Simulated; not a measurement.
```
Th Sb
1.0
     6.24046    0.00000    0.00000
     0.00000    6.24046    0.00000
     0.00000    0.00000    6.24046
Th Sb
4 4
Direct
  0.50000 0.00000 0.00000
  0.00000 0.50000 0.00000
  0.00000 0.00000 0.50000
  0.50000 0.50000 0.50000
  0.00000 0.00000 0.00000
  0.50000 0.50000 0.00000
  0.50000 0.00000 0.50000
  0.00000 0.50000 0.50000
```

Space group Fm-3m; a generated structure, not necessarily the stable one; built by placing these elements on a known structure type; computed pressure about 2 GPa in this cell; computed without spin polarisation.

All numbers below come from an electronic-structure code, DFT PBEsol, scalar-relativistic, plane waves, PAW.

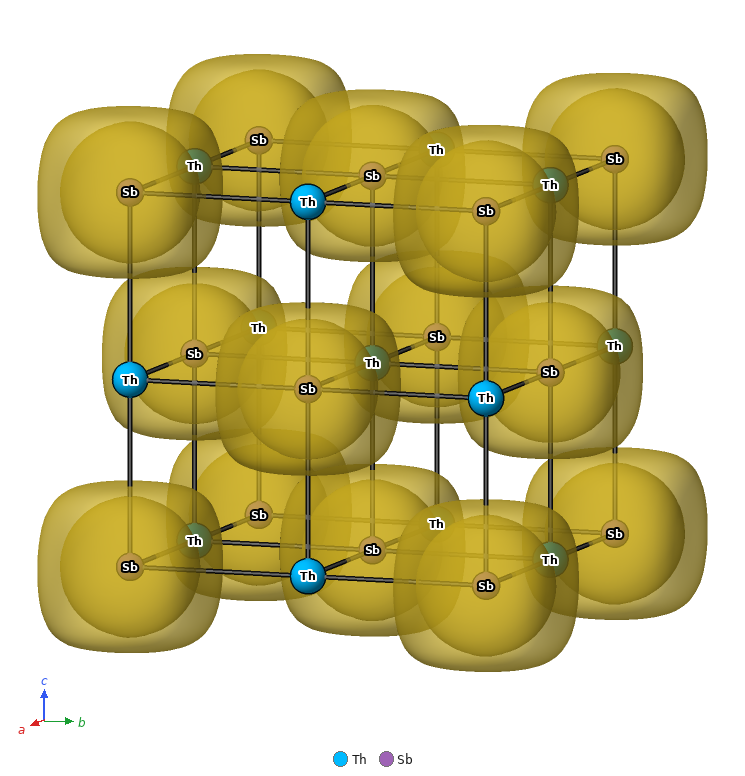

ThSb. Isosurface of the ELF at 0.5 (yellow), seen slightly off an axis. Core shells and regions of very low density are left out. Sticks mark near contacts.

Core electrons are frozen (PAW), so the fields are smoothed inside the atomic spheres.

Question: Where are the electrons localised?

Answer: The surface consists of four regions wrapped around Sb (the valence shell of each), counted in one cell of 8 atoms. Any copies at cell faces, edges or corners count once.

Values along the shortest contacts:
Th–Sb (3.12 Å): the ELF peaks at about 0.55 in the valence shell of Sb, 1.3 Å from its nucleus, and drops to about 0.25 between the two atoms; no shared electron pair shows on this line.

Run time: the PBEsol single point behind this (2 atoms in its input) needed 5.1 s on 2 threads of Arm Neoverse V1, with a peak memory of 0.41 GiB. The command was `dft run input.yaml --threads 2 --pin off --max-ram 5120MiB --backend cpu --events-out ev --progress --plain --runs-dir out`. The host was shared with other jobs. The program was a development build.
